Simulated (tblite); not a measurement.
Run report: C7H16N2Si, geometry relaxation (part 4 of 4)

Continued. System: C7H16N2Si. Method: GFN2-xTB geometry optimisation, gas phase (tblite 0.8.0). 

## Trajectory as extended XYZ, continued
```
26
Properties=species:S:1:pos:R:3:forces:R:3 step=204 energy=-834.38821
C     3.1400   -0.8356    1.4320   -0.0040  -0.0070  -0.0050
C     2.1614   -1.3293    0.6975    0.0200   0.0030   0.0150
C     1.5717   -0.6586   -0.5042   -0.0040  -0.0040   0.0030
N     0.1177   -0.5316   -0.3880    0.0030   0.0150   0.0030
N    -0.4434   -1.7339   -0.6146    0.0090   0.0180   0.0010
C    -1.6651   -2.0343   -0.7169    0.0000   0.0120  -0.0200
C    -2.9255   -1.2222   -0.6494    0.0030  -0.0030   0.0000
Si   -0.5583    0.9675    0.2209   -0.0120   0.0050   0.0010
C     0.7659    1.8908    1.2188    0.0230  -0.0030  -0.0010
C    -1.0901    2.1219   -1.2024   -0.0240  -0.0060   0.0040
H     3.6091    0.1062    1.1969    0.0030   0.0110  -0.0100
H     3.5242   -1.3515    2.2959    0.0070  -0.0150  -0.0110
H     1.7049   -2.2782    0.9406   -0.0320  -0.0010   0.0210
H     1.7778   -1.2716   -1.3882   -0.0040  -0.0060  -0.0120
H     2.0072    0.3286   -0.6505    0.0000   0.0050  -0.0010
H    -1.8109   -3.0938   -0.9004   -0.0060   0.0010  -0.0050
H    -3.6922   -1.7080   -1.2493   -0.0120  -0.0020  -0.0010
H    -2.7720   -0.2129   -1.0220    0.0170  -0.0180   0.0240
H    -3.2903   -1.1587    0.3757    0.0110  -0.0020  -0.0060
H    -1.6678    0.6452    1.1257    0.0010  -0.0070   0.0060
H     0.3062    2.6528    1.8392   -0.0160   0.0120  -0.0060
H     1.3223    1.2273    1.8713   -0.0130  -0.0080   0.0140
H     1.4768    2.3928    0.5700    0.0210   0.0140   0.0070
H    -1.8622    1.6874   -1.8310    0.0050   0.0160  -0.0060
H    -0.2498    2.3657   -1.8483   -0.0040  -0.0010   0.0050
H    -1.4786    3.0566   -0.8061    0.0090  -0.0290  -0.0210
26
Properties=species:S:1:pos:R:3:forces:R:3 step=212 energy=-834.39126
C     3.1544   -0.8412    1.4256    0.0210   0.0070   0.0220
C     2.1498   -1.3196    0.7171    0.0070   0.0060   0.0330
C     1.5765   -0.6623   -0.5000    0.0080  -0.0170   0.0040
N     0.1229   -0.5227   -0.4049   -0.0200  -0.0320  -0.0010
N    -0.4418   -1.7210   -0.6448    0.0130  -0.0200  -0.0140
C    -1.6620   -2.0281   -0.7444    0.0060   0.0100   0.0070
C    -2.9283   -1.2276   -0.6473    0.0260  -0.0050   0.0040
Si   -0.5588    0.9671    0.2171   -0.0040   0.0200  -0.0030
C     0.7617    1.8940    1.2166    0.0480  -0.0020   0.0350
C    -1.1035    2.1237   -1.1981    0.0120   0.0090  -0.0290
H     3.6460    0.0829    1.1670    0.0080   0.0000  -0.0350
H     3.5416   -1.3507    2.2920   -0.0220  -0.0140   0.0030
H     1.6612   -2.2439    0.9936   -0.0030   0.0070  -0.0120
H     1.7875   -1.2962   -1.3686   -0.0140   0.0130  -0.0140
H     2.0281    0.3162   -0.6601   -0.0320  -0.0010   0.0040
H    -1.8023   -3.0868   -0.9391    0.0020   0.0160  -0.0140
H    -3.7051   -1.7104   -1.2377    0.0180   0.0120   0.0020
H    -2.7828   -0.2133   -1.0070   -0.0090   0.0040  -0.0010
H    -3.2718   -1.1780    0.3855   -0.0040  -0.0070   0.0060
H    -1.6580    0.6301    1.1287   -0.0100   0.0020   0.0130
H     0.2991    2.6757    1.8106   -0.0110   0.0110  -0.0180
H     1.2878    1.2348    1.8996   -0.0050   0.0070  -0.0140
H     1.5006    2.3718    0.5792   -0.0230  -0.0190   0.0120
H    -1.8867    1.7051   -1.8249    0.0280   0.0020   0.0280
H    -0.2640    2.3614   -1.8482   -0.0170  -0.0060  -0.0080
H    -1.4733    3.0614   -0.7943   -0.0210   0.0000  -0.0090
26
Properties=species:S:1:pos:R:3:forces:R:3 step=220 energy=-834.39498
C     3.2011   -0.8418    1.4018   -0.0250  -0.0110   0.0050
C     2.1436   -1.2927    0.7543    0.0180   0.0070   0.0000
C     1.5699   -0.6629   -0.4774    0.0110   0.0070  -0.0020
N     0.1167   -0.5270   -0.3917   -0.0080  -0.0150  -0.0110
N    -0.4417   -1.7154   -0.6852    0.0130   0.0110   0.0070
C    -1.6606   -2.0227   -0.7918   -0.0430  -0.0150  -0.0080
C    -2.9282   -1.2322   -0.6457    0.0180   0.0040  -0.0050
Si   -0.5679    0.9656    0.2244    0.0020  -0.0100   0.0190
C     0.7484    1.8887    1.2349    0.0130  -0.0060  -0.0120
C    -1.1072    2.1170   -1.1977    0.0060   0.0000  -0.0010
H     3.7309    0.0379    1.0739    0.0140   0.0010   0.0030
H     3.5889   -1.3313    2.2794   -0.0060   0.0040  -0.0070
H     1.6140   -2.1755    1.0857    0.0070   0.0090   0.0070
H     1.7864   -1.3112   -1.3343   -0.0170   0.0010   0.0020
H     2.0156    0.3139   -0.6579    0.0150   0.0140   0.0050
H    -1.7975   -3.0703   -1.0395    0.0000   0.0020  -0.0060
H    -3.7217   -1.7150   -1.2125    0.0060  -0.0020   0.0130
H    -2.8026   -0.2156   -1.0075   -0.0010   0.0090   0.0130
H    -3.2334   -1.1878    0.3994   -0.0100  -0.0080  -0.0100
H    -1.6761    0.6378    1.1299    0.0030   0.0030   0.0050
H     0.2928    2.7180    1.7661   -0.0090  -0.0010   0.0020
H     1.2217    1.2462    1.9700   -0.0030   0.0000  -0.0130
H     1.5292    2.3044    0.6054    0.0000  -0.0040   0.0070
H    -1.9063    1.6980   -1.8025    0.0140   0.0020  -0.0050
H    -0.2757    2.3317   -1.8657   -0.0180   0.0010   0.0040
H    -1.4614    3.0649   -0.8028    0.0010  -0.0040  -0.0120
26
Properties=species:S:1:pos:R:3:forces:R:3 step=229 energy=-834.39568
C     3.1998   -0.8377    1.4116   -0.0010  -0.0020   0.0040
C     2.1397   -1.2845    0.7662   -0.0040   0.0010  -0.0110
C     1.5698   -0.6642   -0.4725    0.0060   0.0030  -0.0020
N     0.1156   -0.5307   -0.3929    0.0040  -0.0020  -0.0030
N    -0.4421   -1.7139   -0.7062   -0.0010   0.0010  -0.0090
C    -1.6616   -2.0209   -0.8136   -0.0060   0.0070   0.0080
C    -2.9272   -1.2339   -0.6390    0.0010   0.0020   0.0030
Si   -0.5684    0.9616    0.2237   -0.0050   0.0040  -0.0040
C     0.7561    1.8856    1.2202   -0.0010   0.0000   0.0070
C    -1.1135    2.1153   -1.1953    0.0030   0.0050  -0.0050
H     3.7432    0.0316    1.0782    0.0030   0.0080  -0.0080
H     3.5795   -1.3234    2.2946   -0.0040  -0.0020   0.0010
H     1.6027   -2.1580    1.1098   -0.0030   0.0000  -0.0020
H     1.7858   -1.3176   -1.3254    0.0040  -0.0020   0.0110
H     2.0166    0.3119   -0.6575    0.0040  -0.0050   0.0000
H    -1.7990   -3.0632   -1.0818    0.0000   0.0030  -0.0040
H    -3.7279   -1.7065   -1.2036    0.0040   0.0030  -0.0080
H    -2.8063   -0.2094   -0.9797   -0.0070  -0.0040   0.0030
H    -3.2212   -1.2115    0.4099   -0.0010  -0.0040   0.0050
H    -1.6689    0.6374    1.1394   -0.0050   0.0020   0.0060
H     0.3044    2.7212    1.7449    0.0000   0.0060   0.0040
H     1.2258    1.2469    1.9601    0.0060  -0.0060   0.0000
H     1.5389    2.2910    0.5872    0.0020   0.0050   0.0000
H    -1.9190    1.7036   -1.7965    0.0060  -0.0090   0.0060
H    -0.2866    2.3255   -1.8699    0.0010  -0.0040   0.0010
H    -1.4572    3.0665   -0.7987   -0.0070  -0.0100  -0.0040
26
Properties=species:S:1:pos:R:3:forces:R:3 step=237 energy=-834.39638
C     3.1877   -0.8325    1.4318   -0.0140  -0.0070  -0.0030
C     2.1348   -1.2851    0.7779    0.0020   0.0050   0.0160
C     1.5743   -0.6707   -0.4680    0.0140  -0.0110   0.0080
N     0.1200   -0.5309   -0.3963    0.0140   0.0030  -0.0040
N    -0.4431   -1.7016   -0.7432   -0.0090  -0.0030  -0.0040
C    -1.6634   -2.0074   -0.8450   -0.0030   0.0110   0.0060
C    -2.9315   -1.2353   -0.6271    0.0060   0.0150  -0.0100
Si   -0.5607    0.9605    0.2269    0.0020   0.0080  -0.0100
C     0.7735    1.8927    1.2022    0.0190   0.0050   0.0120
C    -1.1239    2.1043   -1.1933   -0.0070   0.0010   0.0130
H     3.7333    0.0358    1.0984   -0.0020  -0.0020   0.0010
H     3.5568   -1.3127    2.3225    0.0060   0.0030  -0.0080
H     1.5974   -2.1582    1.1226   -0.0050   0.0080  -0.0080
H     1.7928   -1.3332   -1.3133   -0.0090   0.0170   0.0030
H     2.0275    0.3024   -0.6551   -0.0010  -0.0160  -0.0100
H    -1.8021   -3.0389   -1.1498    0.0090  -0.0240  -0.0020
H    -3.7356   -1.6928   -1.1996    0.0040  -0.0020   0.0080
H    -2.8217   -0.1999   -0.9361   -0.0090   0.0140   0.0150
H    -3.2129   -1.2502    0.4259    0.0070  -0.0020  -0.0100
H    -1.6464    0.6374    1.1615   -0.0090  -0.0010  -0.0040
H     0.3267    2.7290    1.7297   -0.0110   0.0020   0.0100
H     1.2526    1.2562    1.9383    0.0050   0.0060  -0.0030
H     1.5488    2.3004    0.5607   -0.0100  -0.0130  -0.0040
H    -1.9363    1.6854   -1.7802    0.0150   0.0000  -0.0030
H    -0.3044    2.3101   -1.8782   -0.0070  -0.0040  -0.0030
H    -1.4650    3.0578   -0.7999   -0.0050  -0.0100  -0.0060
26
Properties=species:S:1:pos:R:3:forces:R:3 step=245 energy=-834.39717
C     3.1758   -0.8348    1.4463   -0.0050   0.0000  -0.0010
C     2.1255   -1.2837    0.7864    0.0020  -0.0040  -0.0020
C     1.5803   -0.6742   -0.4684    0.0080  -0.0040  -0.0020
N     0.1268   -0.5249   -0.4078    0.0070  -0.0030   0.0010
N    -0.4407   -1.6891   -0.7693    0.0000   0.0040  -0.0010
C    -1.6616   -1.9940   -0.8652    0.0010   0.0040  -0.0020
C    -2.9297   -1.2310   -0.6173    0.0030  -0.0010   0.0000
Si   -0.5509    0.9632    0.2264   -0.0030  -0.0040   0.0000
C     0.7867    1.8978    1.1949    0.0050  -0.0010   0.0040
C    -1.1345    2.0948   -1.1944   -0.0020   0.0040  -0.0010
H     3.7301    0.0270    1.1108    0.0020   0.0010   0.0030
H     3.5343   -1.3107    2.3435    0.0060  -0.0010  -0.0040
H     1.5780   -2.1507    1.1305   -0.0030   0.0040   0.0020
H     1.7983   -1.3441   -1.3075   -0.0030   0.0030   0.0010
H     2.0420    0.2934   -0.6620    0.0010  -0.0050   0.0050
H    -1.8004   -3.0217   -1.1848   -0.0010  -0.0030  -0.0010
H    -3.7351   -1.6718   -1.2008    0.0000   0.0030   0.0020
H    -2.8279   -0.1838   -0.8853   -0.0020   0.0000  -0.0010
H    -3.2040   -1.2876    0.4359   -0.0050  -0.0010   0.0060
H    -1.6296    0.6357    1.1681   -0.0060   0.0010   0.0030
H     0.3382    2.7275    1.7318    0.0010   0.0030  -0.0020
H     1.2772    1.2609    1.9232   -0.0020   0.0030  -0.0060
H     1.5529    2.3122    0.5472   -0.0080  -0.0010   0.0000
H    -1.9409    1.6589   -1.7770    0.0030   0.0000  -0.0040
H    -0.3218    2.3082   -1.8848    0.0060   0.0030   0.0010
H    -1.4898    3.0451   -0.8069   -0.0040  -0.0040   0.0010
```

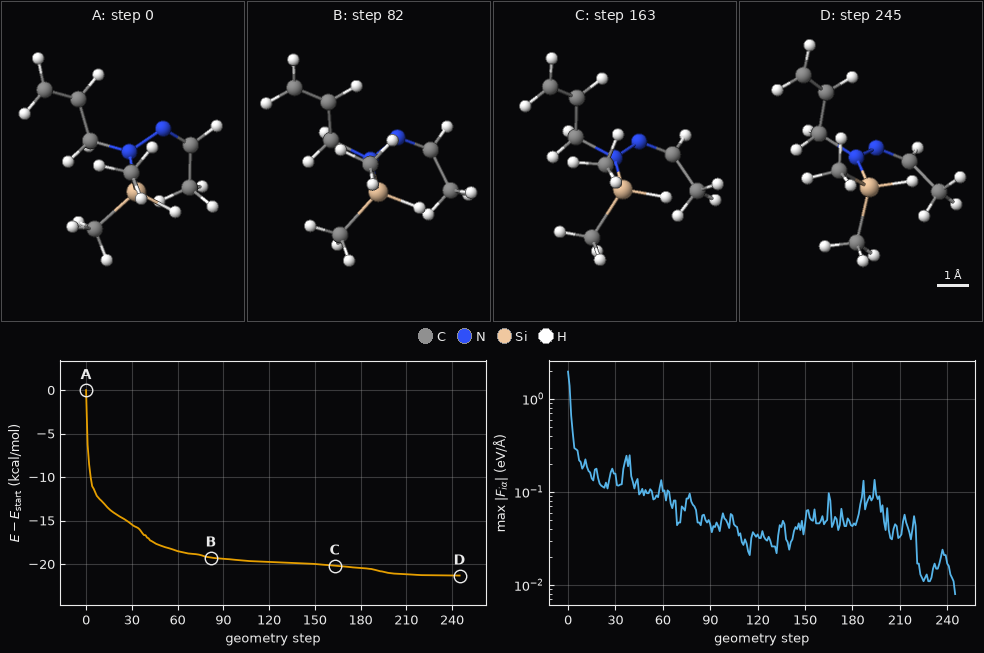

*Frames of the relaxation (ball-and-stick view, seen at a tilt) above the curves, on which the letters mark them (steps are counted from 0).*

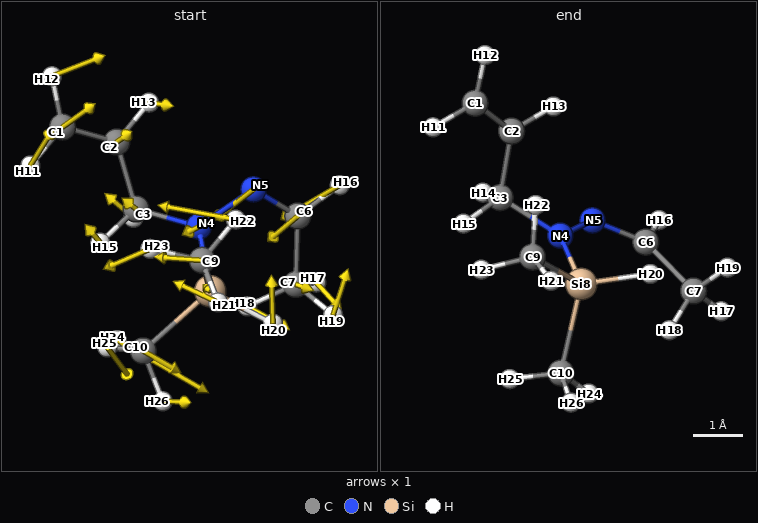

*Before (left) and after (right) the relaxation, at one scale (ball-and-stick view, seen at a tilt). The yellow arrows give the displacements, at true length.*

The energy falls by 21.3 kcal/mol in 245 geometry steps. Largest force component: 2 eV/Å at the start, 0.008 eV/Å at the end. H24 moves most after the best rigid fit: 2.20 Å. Largest moves by element: H 2.20 Å, N 1.50 Å, C 1.15 Å, Si 0.26 Å. Among the contacts that change: N4–N5 1.413 → 1.345 Å, Si8–C10 1.860 → 1.908 Å, C10–H25 1.126 → 1.088 Å, N4–Si8 1.786 → 1.754 Å. Among the angles that change: N5–N4–Si8 118.5° → 132.0°, N4–N5–C6 119.1° → 129.6°, C3–N4–N5 117.7° → 108.7°. (Atoms are counted from 1 in the order of the input.)

## Summary

| quantity | value |
| --- | --- |
| outcome | converged |
| total energy | −834.3972 eV |
| wall time | 2.3 s |
| peak memory | 0.19 GiB |

Hardware used: one thread of Arm Neoverse V2. The host was shared with other jobs.
